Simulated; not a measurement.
# FeCo/AlN/Ag: predicting the conductance of a thicker barrier

Set-up. Plane waves with PAW datasets, PBE. Interfaces are relaxed in a short slab (with D3(BJ) where the barrier is layered), set between ideal electrode layers that go on as semi-infinite leads, and the zero-bias conductance G at 300 K comes from T(E) on a typed mesh. The error is the largest of the program's estimates from energy step, mesh, the leads' potential steps and neutrality; its separate bound for narrow resonances between the energies solved isn't counted and can be far larger. The lower electrode is FeCo (B2 001), the upper Ag (fcc 001) and the barrier AlN (rock salt 001), on a net of side 2.859 Å; d is the distance between the electrodes' last planes. The runs are spin-polarised, with magnetic electrodes parallel.

What is known so far:

```tsv
planes in the barrier	d (Å)	G (S/m²)	error (%)	lead step (meV)
2	6.69	2.28e13	12	25
3	8.74	4.74e12	28	25
4	10.79	7.38e11	21	25
```

Q: A further run has 5 planes, d = 12.83 Å. Fit G ∝ exp(−βd) to the rows shown and predict its conductance.

Working: Take y = ln G: 30.76, 29.19 and 27.33. The means are d = 8.74 Å and y = 29.09; Σ(Δd Δy) = −7.03 and Σ(Δd)² = 8.40, so the slope is −0.837 Å⁻¹ (β = 0.837 Å⁻¹). At d = 12.83 Å, y = 29.09 − 0.837 × 4.09 = 25.67, or G = 1.41e11 S/m².

What the calculation gave: The run gave 1.28e11 S/m², with an error estimate of 20 % and a lead step of 25 meV. The prediction is 1.1 times that, too high by 10 %. That lies within the runs' own error estimates, carried through the fit.

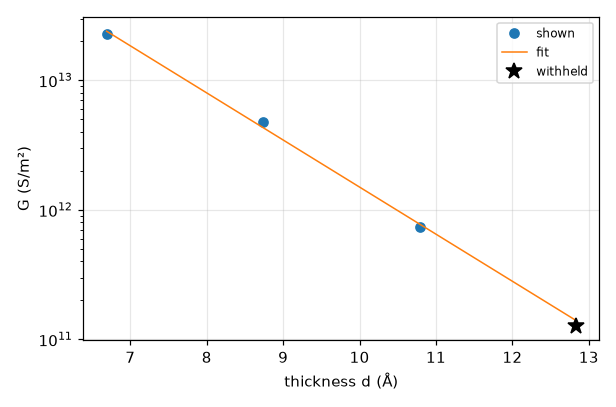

Fit and withheld run.

Caveats: The interfaces are ideal, one cell wide, strained to a common net and relaxed from one registry with their symmetry kept. PBE's gaps are too small, so true decay constants are likely larger where the Fermi level lies deep in a gap. No spin-orbit coupling, phonons, disorder or image charges enter. The rows shown are chosen by tests on error estimates (under 100 to 120 %), lead steps (under 150 meV, though the program warns over 25), intact interfaces and, for fits, a steady trend in the rows shown; the data set holds 414 series of this kind, and not all pass.

Measured cost of this study's runs, whether or not they are used above (cutoff 420 eV), all on 4 threads of Arm Neoverse V1, shared host:

| run | level | formula | atoms | k-mesh | wall time |
| --- | --- | --- | --- | --- | --- |
| cell relaxation | PBE, spin-polarised | FeCo | 2 | 12×12×11 | 9.9 s |
| cell relaxation | PBE | Ag | 2 | 12×12×7 | 3.5 s |
| relaxation of atoms | PBE, spin-polarised | Al2FeCoAg2N2 | 16 | 8×8×1 | 4.4 min |
| SCF and transmission | PBE, spin-polarised | Al2Fe7Co8Ag8N2 | 27 | 10×10×1 | 14 min |
| SCF and transmission | PBE, spin-polarised | Al3Fe7Co8Ag8N3 | 29 | 10×10×1 | 16 min |
| SCF and transmission | PBE, spin-polarised | Al4Fe7Co8Ag8N4 | 31 | 10×10×1 | 17 min |
| SCF and transmission | PBE, spin-polarised | Al5Fe7Co8Ag8N5 | 33 | 10×10×1 | 17 min |

[Logs are printed without paths, hosts, clocks, repeated set-up lines and the standing remarks that a program may print on its own settings, such as how far it seeks lower states.]
